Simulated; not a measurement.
**C₆H₁₂O₂: geometry at several levels**

Aim: geometry at several levels, for C₆H₁₂O₂, with the cost of each level.

Method: the levels named in each step.

## 1. The system as given

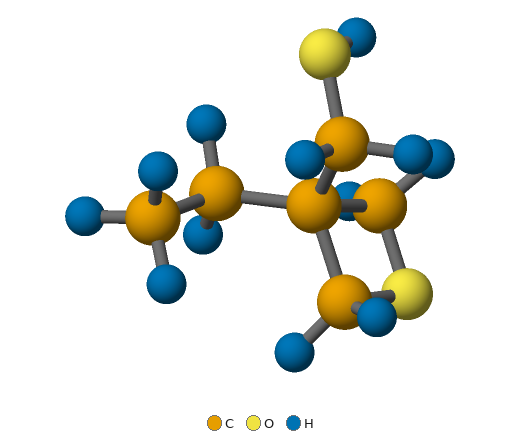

Start, viewed from a chosen angle; carbon amber, oxygen yellow, hydrogen blue.

Structure file:

```xyz
20

C     2.4336    0.3858   -0.3589
C     1.3303    0.1406    0.6653
C    -0.0344   -0.1113    0.0281
C    -0.5503    1.1049   -0.7488
O    -0.5887    2.2768    0.0260
C    -1.0919   -0.7205    0.9703
O    -1.2058   -1.8833    0.1507
C    -0.1804   -1.4370   -0.7383
H     2.2788    1.3291   -0.8744
H     2.4618   -0.4145   -1.0951
H     3.3982    0.4276    0.1409
H     1.5920   -0.7265    1.2760
H     1.2526    1.0077    1.3253
H    -1.5468    0.8746   -1.1540
H     0.1143    1.3241   -1.5869
H    -1.1645    2.1283    0.7844
H    -2.0439   -0.1838    1.0422
H    -0.7379   -0.9660    1.9766
H     0.6941   -2.0926   -0.7011
H    -0.5369   -1.3581   -1.7689
```

## 2. A rough first relaxation, PBE-D4/def2-SVP

This run stands in another session on the same molecule. It ended at:

```xyz
20

C     2.4643    0.4191   -0.3492
C     1.3524    0.1364    0.6627
C    -0.0216   -0.1200    0.0403
C    -0.5573    1.0861   -0.7453
O    -0.5880    2.2814    0.0115
C    -1.0982   -0.7263    0.9782
O    -1.3761   -1.7944    0.0554
C    -0.2275   -1.4406   -0.7429
H     2.2875    1.3633   -0.9025
H     2.5553   -0.3979   -1.0961
H     3.4464    0.5143    0.1554
H     1.6237   -0.7450    1.2834
H     1.2567    0.9967    1.3597
H    -1.5616    0.8211   -1.1598
H     0.1028    1.2867   -1.6159
H    -1.2217    2.1459    0.7404
H    -1.9999   -0.1019    1.1890
H    -0.6966   -1.0976    1.9515
H     0.6092   -2.1712   -0.6306
H    -0.4759   -1.3503   -1.8254
```

## 3. Relaxation, HF/STO-3G

The input, input.yaml:

```yaml
crystal:
  periodic: [false, false, false]
  atoms:
    - { symbol: C, position_ang: [2.46425368, 0.41910157, -0.34917004] }
    - { symbol: C, position_ang: [1.35241387, 0.13642479, 0.66272785] }
    - { symbol: C, position_ang: [-0.02157627, -0.12000641, 0.04033599] }
    - { symbol: C, position_ang: [-0.55733016, 1.0861396, -0.74528213] }
    - { symbol: O, position_ang: [-0.58795851, 2.28137883, 0.01148664] }
    - { symbol: C, position_ang: [-1.09817575, -0.72626243, 0.97819051] }
    - { symbol: O, position_ang: [-1.37605461, -1.79437854, 0.05537243] }
    - { symbol: C, position_ang: [-0.22750099, -1.44064021, -0.74293615] }
    - { symbol: H, position_ang: [2.28752541, 1.36331029, -0.90250455] }
    - { symbol: H, position_ang: [2.55532839, -0.39787675, -1.09612079] }
    - { symbol: H, position_ang: [3.44638696, 0.51430615, 0.15535726] }
    - { symbol: H, position_ang: [1.62369378, -0.74499779, 1.28342605] }
    - { symbol: H, position_ang: [1.25674874, 0.99666378, 1.35971703] }
    - { symbol: H, position_ang: [-1.56159606, 0.82111121, -1.15979923] }
    - { symbol: H, position_ang: [0.10278129, 1.28668921, -1.61592299] }
    - { symbol: H, position_ang: [-1.2216564, 2.1458914, 0.74038787] }
    - { symbol: H, position_ang: [-1.99985968, -0.10186918, 1.18898657] }
    - { symbol: H, position_ang: [-0.69661335, -1.09757109, 1.95152963] }
    - { symbol: H, position_ang: [0.60917834, -2.17121531, -0.6306354] }
    - { symbol: H, position_ang: [-0.4759187, -1.35026911, -1.82539654] }
basis:
  gaussian: { orbitals: STO-3G }
hamiltonian:
  xc: hf
relax:
  f_tol: 0.004
  max_steps: 150
```

On the command line:

```bash
> dft run input.yaml --threads 4 --pin off --max-ram 10240MiB --backend cpu --events-out ev --progress --plain --runs-dir out
```

What it wrote (excerpt; [...] marks lines left out):

```text
Warning: RAYON_NUM_THREADS=4 ignored (pool sized by the plan → 4); use --threads N
[...]
Functional definition: HF
[...]
823 factors; integrals over basis functions are off by at most 1.4e-5 eV
[...]
mean field -10315.71446917 eV, -379.0955144996 hartree, gradient 1.8e-5 eV, S^2 0.000000; 0 other end points of the search recorded, 0 dependent functions left out
[...]
reference -10315.71446917 eV, -379.0955144996 hartree; 32, 32 occupied and 20, 20 virtual orbitals, 823 factors
relax step   1: F+E_penalty+E_count = -10315.71446917 eV  Δ(F+E_penalty+E_count) = +0.000e0 eV  max|allowed force component| = 1.819e0 eV/Å  Δτ_max = 0.0000 Å  (25 SCF iters, accepted)
[...]
relax step   3: F+E_penalty+E_count = -10315.89658381 eV  Δ(F+E_penalty+E_count) = -7.312e-3 eV  max|allowed force component| = 1.180e-1 eV/Å  Δτ_max = 0.0333 Å  (24 SCF iters, accepted)
[...]
relax step   5: F+E_penalty+E_count = -10315.90324483 eV  Δ(F+E_penalty+E_count) = -2.556e-3 eV  max|allowed force component| = 1.132e-1 eV/Å  Δτ_max = 0.0702 Å  (25 SCF iters, accepted)
[...]
relax step   7: F+E_penalty+E_count = -10315.90477352 eV  Δ(F+E_penalty+E_count) = -5.126e-4 eV  max|allowed force component| = 1.082e-2 eV/Å  Δτ_max = 0.0199 Å  (24 SCF iters, accepted)
[...]
relax step   9: F+E_penalty+E_count = -10315.90485581 eV  Δ(F+E_penalty+E_count) = -1.209e-5 eV  max|allowed force component| = 6.169e-3 eV/Å  Δτ_max = 0.0058 Å  (26 SCF iters, accepted)
[...]
Atom 3 at    -0.562884     1.117198    -0.762264 Å, force    -0.000762    -0.000148     0.000788 eV/Å
Atom 4 at    -0.541880     2.329306     0.002213 Å, force     0.000205     0.000503    -0.000097 eV/Å
Atom 5 at    -1.103724    -0.737348     0.994165 Å, force    -0.000121    -0.000084    -0.001233 eV/Å
Atom 6 at    -1.219038    -1.934424     0.176752 Å, force     0.000462    -0.000170    -0.000341 eV/Å
Atom 7 at    -0.206159    -1.458656    -0.753100 Å, force    -0.000781    -0.000074     0.000652 eV/Å
Atom 8 at     2.300954     1.346460    -0.861289 Å, force    -0.000468     0.000073     0.000285 eV/Å
Atom 9 at     2.533617    -0.385384    -1.083699 Å, force    -0.000167    -0.000007    -0.000151 eV/Å
Atom 10 at     3.418887     0.470122     0.171819 Å, force     0.000506    -0.000160    -0.000100 eV/Å
Atom 11 at     1.604421    -0.751515     1.259442 Å, force    -0.000145     0.000074    -0.000209 eV/Å
Atom 12 at     1.258716     0.965302     1.356457 Å, force     0.000154    -0.000079     0.000029 eV/Å
Atom 13 at    -1.569623     0.900633    -1.139471 Å, force    -0.000121     0.000047    -0.000170 eV/Å
Atom 14 at     0.079563     1.284639    -1.630393 Å, force     0.000440    -0.000283     0.000308 eV/Å
Atom 15 at    -1.184184     2.161542     0.738189 Å, force     0.000214    -0.000044    -0.000290 eV/Å
Atom 16 at    -2.051682    -0.194984     1.074158 Å, force     0.000150     0.000069     0.000381 eV/Å
Atom 17 at    -0.738009    -0.953535     2.002936 Å, force    -0.000139     0.000150    -0.000171 eV/Å
Atom 18 at     0.682448    -2.097502    -0.763083 Å, force    -0.000240    -0.000542    -0.000001 eV/Å
Atom 19 at    -0.585770    -1.366713    -1.775761 Å, force     0.000393    -0.000119     0.000140 eV/Å
Dipole moment:     0.062077     0.047694     0.050001 e Å
```

Wall time 8.8 s (4 threads of AMD EPYC 9R14 (Zen 4), shared host); peak memory 0.14 GiB.

Relaxation path:

```csv
step,E - E(step 1) (eV),largest force component (eV/Å)
1,0.0000,1.8194
2,-0.1748,0.3298
3,-0.1821,0.1180
4,-0.1862,0.0801
5,-0.1888,0.1132
6,-0.1898,0.0856
7,-0.1903,0.0108
8,-0.1904,0.0070
9,-0.1904,0.0062
10,-0.1904,0.0012
```

Step 1 is the start.

Before: Bond lengths (14 of 20 bonds, heavy atoms first): C1–C2 1.530 Å, C2–C3 1.530 Å, C3–C4 1.536 Å, C4–O5 1.415 Å, C3–C6 1.551 Å, C6–O7 1.439 Å, C3–C8 1.549 Å, O7–C8 1.443 Å, C1–H9 1.109 Å, C1–H10 1.111 Å, C1–H11 1.108 Å, C2–H12 1.112 Å, C2–H13 1.111 Å, C4–H14 1.118 Å. Angles (14 of 38 angles, heavy atoms first): C1–C2–C3 114.5°, C2–C3–C4 112.9°, C2–C3–C6 116.3°, C2–C3–C8 117.9°, C4–C3–C6 112.0°, C4–C3–C8 111.4°, C6–C3–C8 83.1°, C3–C4–O5 113.4°, C3–C6–O7 92.1°, C6–O7–C8 91.1°, C3–C8–O7 92.0°, C1–C2–H12 109.8°, C1–C2–H13 109.5°, C3–C2–H12 108.3°.

After: Bond lengths (14 of 20 bonds, heavy atoms first): C1–C2 1.542 Å, C2–C3 1.548 Å, C3–C4 1.556 Å, C4–O5 1.433 Å, C3–C6 1.560 Å, C6–O7 1.454 Å, C3–C8 1.557 Å, O7–C8 1.455 Å, C1–H9 1.085 Å, C1–H10 1.086 Å, C1–H11 1.086 Å, C2–H12 1.088 Å, C2–H13 1.089 Å, C4–H14 1.097 Å. Angles (14 of 38 angles, heavy atoms first): C1–C2–C3 114.2°, C2–C3–C4 112.5°, C2–C3–C6 114.3°, C2–C3–C8 115.8°, C4–C3–C6 113.9°, C4–C3–C8 113.3°, C6–C3–C8 84.3°, C3–C4–O5 113.4°, C3–C6–O7 91.8°, C6–O7–C8 92.0°, C3–C8–O7 91.8°, C1–C2–H12 109.0°, C1–C2–H13 109.1°, C3–C2–H12 108.4°.

## 4. Relaxation, HF/6-31G*

Edit input.yaml of step 3 so:

```diff
@@ -24,3 +24,3 @@
 basis:
-  gaussian: { orbitals: STO-3G }
+  gaussian: { orbitals: "6-31G*" }
 hamiltonian:
```

On the command line:

```bash
> dft run input.yaml --threads 4 --pin off --max-ram 10240MiB --backend cpu --events-out ev --progress --plain --runs-dir out
```

What it wrote:

```text
Warning: RAYON_NUM_THREADS=4 ignored (pool sized by the plan → 4); use --threads N
The last accepted step is kept in <dir> (removed where the run ends without a failure and the disk answers)
Engine: dft, x86_64-unknown-linux-gnu
[... 1 set-up line as earlier in the session ...]
  exchange = exact_x
  correlation = 0
1688 factors; integrals over basis functions are off by at most 4.1e-4 eV
mean field evaluation 1: about -10440.5034 eV, gradient 4.3e1 eV
mean field evaluation 2: about -10440.6498 eV, gradient 4.3e1 eV
mean field evaluation 4: about -10445.1210 eV, gradient 5.5e0 eV
mean field evaluation 8: about -10445.1980 eV, gradient 2.1e-4 eV
mean field -10445.19804755 eV, -383.8539482379 hartree, gradient 2.3e-5 eV, S^2 0.000000; 0 other end points of the search recorded, 0 dependent functions left out
the calculation of the forces begins
reference -10445.19804755 eV, -383.8539482379 hartree; 32, 32 occupied and 112, 112 virtual orbitals, 1688 factors
relax step   1: F+E_penalty+E_count = -10445.19804755 eV  Δ(F+E_penalty+E_count) = +0.000e0 eV  max|allowed force component| = 1.119e0 eV/Å  Δτ_max = 0.0000 Å  (33 SCF iters, accepted)
these checks for a lower state are left out or cut short: starts, cluster_reference, orbital_swaps, neighbouring_geometries, increment
1688 factors; integrals over basis functions are off by at most 3.8e-4 eV
mean field evaluation 16: about -10445.3981 eV, gradient 8.5e-4 eV
mean field -10445.39808190 eV, -383.8612993646 hartree, gradient 2.4e-5 eV, S^2 0.000000; 0 other end points of the search recorded, 0 dependent functions left out
the calculation of the forces begins
reference -10445.39808190 eV, -383.8612993646 hartree; 32, 32 occupied and 112, 112 virtual orbitals, 1688 factors
relax step   2: F+E_penalty+E_count = -10445.39808190 eV  Δ(F+E_penalty+E_count) = -2.000e-1 eV  max|allowed force component| = 2.985e-1 eV/Å  Δτ_max = 0.0484 Å  (31 SCF iters, accepted)
these checks for a lower state are left out or cut short: starts, cluster_reference, orbital_swaps, neighbouring_geometries, increment
1688 factors; integrals over basis functions are off by at most 3.7e-4 eV
mean field -10445.41310531 eV, -383.8618514648 hartree, gradient 2.3e-5 eV, S^2 0.000000; 0 other end points of the search recorded, 0 dependent functions left out
the calculation of the forces begins
reference -10445.41310531 eV, -383.8618514648 hartree; 32, 32 occupied and 112, 112 virtual orbitals, 1688 factors
relax step   3: F+E_penalty+E_count = -10445.41310531 eV  Δ(F+E_penalty+E_count) = -1.502e-2 eV  max|allowed force component| = 9.026e-2 eV/Å  Δτ_max = 0.0259 Å  (33 SCF iters, accepted)
these checks for a lower state are left out or cut short: starts, cluster_reference, orbital_swaps, neighbouring_geometries, increment
1688 factors; integrals over basis functions are off by at most 3.7e-4 eV
mean field -10445.41415328 eV, -383.8618899772 hartree, gradient 2.2e-5 eV, S^2 0.000000; 0 other end points of the search recorded, 0 dependent functions left out
the calculation of the forces begins
reference -10445.41415328 eV, -383.8618899772 hartree; 32, 32 occupied and 112, 112 virtual orbitals, 1688 factors
relax step   4: F+E_penalty+E_count = -10445.41415328 eV  Δ(F+E_penalty+E_count) = -1.048e-3 eV  max|allowed force component| = 2.666e-2 eV/Å  Δτ_max = 0.0146 Å  (26 SCF iters, accepted)
these checks for a lower state are left out or cut short: starts, cluster_reference, orbital_swaps, neighbouring_geometries, increment
1688 factors; integrals over basis functions are off by at most 3.7e-4 eV
mean field evaluation 32: about -10445.2536 eV, gradient 9.2e-1 eV
mean field -10445.41461086 eV, -383.8619067927 hartree, gradient 2.3e-5 eV, S^2 0.000000; 0 other end points of the search recorded, 0 dependent functions left out
the calculation of the forces begins
reference -10445.41461086 eV, -383.8619067927 hartree; 32, 32 occupied and 112, 112 virtual orbitals, 1688 factors
relax step   5: F+E_penalty+E_count = -10445.41461086 eV  Δ(F+E_penalty+E_count) = -4.576e-4 eV  max|allowed force component| = 2.671e-2 eV/Å  Δτ_max = 0.0183 Å  (33 SCF iters, accepted)
these checks for a lower state are left out or cut short: starts, cluster_reference, orbital_swaps, neighbouring_geometries, increment
1688 factors; integrals over basis functions are off by at most 3.7e-4 eV
mean field -10445.41490965 eV, -383.8619177731 hartree, gradient 2.3e-5 eV, S^2 0.000000; 0 other end points of the search recorded, 0 dependent functions left out
the calculation of the forces begins
reference -10445.41490965 eV, -383.8619177731 hartree; 32, 32 occupied and 112, 112 virtual orbitals, 1688 factors
relax step   6: F+E_penalty+E_count = -10445.41490965 eV  Δ(F+E_penalty+E_count) = -2.988e-4 eV  max|allowed force component| = 8.699e-3 eV/Å  Δτ_max = 0.0221 Å  (33 SCF iters, accepted)
these checks for a lower state are left out or cut short: starts, cluster_reference, orbital_swaps, neighbouring_geometries, increment
1688 factors; integrals over basis functions are off by at most 3.7e-4 eV
mean field -10445.41496179 eV, -383.8619196891 hartree, gradient 2.3e-5 eV, S^2 0.000000; 0 other end points of the search recorded, 0 dependent functions left out
the calculation of the forces begins
reference -10445.41496179 eV, -383.8619196891 hartree; 32, 32 occupied and 112, 112 virtual orbitals, 1688 factors
relax step   7: F+E_penalty+E_count = -10445.41496179 eV  Δ(F+E_penalty+E_count) = -5.214e-5 eV  max|allowed force component| = 4.739e-3 eV/Å  Δτ_max = 0.0070 Å  (25 SCF iters, accepted)
these checks for a lower state are left out or cut short: starts, cluster_reference, orbital_swaps, neighbouring_geometries, increment
1688 factors; integrals over basis functions are off by at most 3.7e-4 eV
mean field -10445.41498309 eV, -383.8619204719 hartree, gradient 1.9e-5 eV, S^2 0.000000; 0 other end points of the search recorded, 0 dependent functions left out
the calculation of the forces begins
reference -10445.41498309 eV, -383.8619204719 hartree; 32, 32 occupied and 112, 112 virtual orbitals, 1688 factors
relax step   8: F+E_penalty+E_count = -10445.41498309 eV  Δ(F+E_penalty+E_count) = -2.130e-5 eV  max|allowed force component| = 2.080e-3 eV/Å  Δτ_max = 0.0062 Å  (24 SCF iters, accepted)
1688 factors; integrals over basis functions are off by at most 3.7e-4 eV
mean field evaluation 64: about -10445.4109 eV, gradient 9.0e-1 eV
mean field -10445.41498309 eV, -383.8619204719 hartree, gradient 1.9e-5 eV, S^2 0.000000; 1 other end points of the search recorded, 0 dependent functions left out
the calculation of the forces begins
reference -10445.41498309 eV, -383.8619204719 hartree; 32, 32 occupied and 112, 112 virtual orbitals, 1688 factors
Total energy: -10445.41498309 eV, -383.8619204719 hartree
Atom 0 at     2.462825     0.433713    -0.346047 Å, force     0.000370     0.000156    -0.000431 eV/Å
Atom 1 at     1.354648     0.119777     0.661044 Å, force    -0.001169     0.000480     0.000276 eV/Å
Atom 2 at    -0.022216    -0.121807     0.041557 Å, force     0.001042     0.000231    -0.001817 eV/Å
Atom 3 at    -0.549248     1.075346    -0.748469 Å, force    -0.000513    -0.000072    -0.000889 eV/Å
Atom 4 at    -0.576235     2.261612    -0.000406 Å, force    -0.000100    -0.000112     0.000247 eV/Å
Atom 5 at    -1.086537    -0.726321     0.983298 Å, force     0.001619    -0.002080     0.000799 eV/Å
Atom 6 at    -1.335468    -1.793480     0.085880 Å, force    -0.000672     0.000355     0.000742 eV/Å
Atom 7 at    -0.229016    -1.442564    -0.729357 Å, force    -0.000560    -0.000144     0.000383 eV/Å
Atom 8 at     2.302359     1.387939    -0.834914 Å, force    -0.000139    -0.000730     0.000821 eV/Å
Atom 9 at     2.533676    -0.331325    -1.115156 Å, force    -0.000367     0.000384     0.000764 eV/Å
Atom 10 at     3.424637     0.482388     0.153923 Å, force    -0.000676     0.000403    -0.000013 eV/Å
Atom 11 at     1.632239    -0.764988     1.228672 Å, force    -0.000045     0.000096    -0.000406 eV/Å
Atom 12 at     1.278584     0.934736     1.373741 Å, force     0.001144     0.000483     0.000551 eV/Å
Atom 13 at    -1.538288     0.842466    -1.137654 Å, force     0.000185     0.000204    -0.000842 eV/Å
Atom 14 at     0.089958     1.272314    -1.598761 Å, force    -0.000884     0.000662     0.000663 eV/Å
Atom 15 at    -1.266699     2.216765     0.646231 Å, force     0.001550    -0.000402    -0.000439 eV/Å
Atom 16 at    -1.980256    -0.137448     1.169569 Å, force     0.001385    -0.000508    -0.000655 eV/Å
Atom 17 at    -0.699470    -1.082526     1.932798 Å, force    -0.001720     0.000374    -0.000189 eV/Å
Atom 18 at     0.583090    -2.155761    -0.630183 Å, force    -0.000879     0.000760    -0.000916 eV/Å
Atom 19 at    -0.504514    -1.364908    -1.776019 Å, force     0.000429    -0.000541     0.001352 eV/Å
Dipole moment:     0.113239     0.079061     0.082623 e Å
```

It took 16 s on 4 threads of AMD EPYC 9R14 (Zen 4), shared host; peak memory 0.43 GiB.

The steps of the relaxation:

| step | energy from step 1 (eV) | largest force component (eV/Å) |
| --- | --- | --- |
| 1 | 0.0000 | 1.1190 |
| 2 | -0.2000 | 0.2985 |
| 3 | -0.2151 | 0.0903 |
| 4 | -0.2161 | 0.0267 |
| 5 | -0.2166 | 0.0267 |
| 6 | -0.2169 | 0.0087 |
| 7 | -0.2169 | 0.0047 |
| 8 | -0.2169 | 0.0021 |

Step 1 is the start.

Before: Bond lengths (14 of 20 bonds, heavy atoms first): C1–C2 1.530 Å, C2–C3 1.530 Å, C3–C4 1.536 Å, C4–O5 1.415 Å, C3–C6 1.551 Å, C6–O7 1.439 Å, C3–C8 1.549 Å, O7–C8 1.443 Å, C1–H9 1.109 Å, C1–H10 1.111 Å, C1–H11 1.108 Å, C2–H12 1.112 Å, C2–H13 1.111 Å, C4–H14 1.118 Å. Angles (14 of 38 angles, heavy atoms first): C1–C2–C3 114.5°, C2–C3–C4 112.9°, C2–C3–C6 116.3°, C2–C3–C8 117.9°, C4–C3–C6 112.0°, C4–C3–C8 111.4°, C6–C3–C8 83.1°, C3–C4–O5 113.4°, C3–C6–O7 92.1°, C6–O7–C8 91.1°, C3–C8–O7 92.0°, C1–C2–H12 109.8°, C1–C2–H13 109.5°, C3–C2–H12 108.3°.

After: Bond lengths (14 of 20 bonds, heavy atoms first): C1–C2 1.530 Å, C2–C3 1.529 Å, C3–C4 1.528 Å, C4–O5 1.403 Å, C3–C6 1.544 Å, C6–O7 1.416 Å, C3–C8 1.543 Å, O7–C8 1.418 Å, C1–H9 1.084 Å, C1–H10 1.087 Å, C1–H11 1.085 Å, C2–H12 1.087 Å, C2–H13 1.085 Å, C4–H14 1.088 Å. Angles (14 of 38 angles, heavy atoms first): C1–C2–C3 114.7°, C2–C3–C4 113.3°, C2–C3–C6 115.8°, C2–C3–C8 117.3°, C4–C3–C6 112.6°, C4–C3–C8 111.5°, C6–C3–C8 82.9°, C3–C4–O5 113.2°, C3–C6–O7 91.7°, C6–O7–C8 92.3°, C3–C8–O7 91.7°, C1–C2–H12 109.0°, C1–C2–H13 109.2°, C3–C2–H12 108.2°.

(Continued in part 2 of 2.)
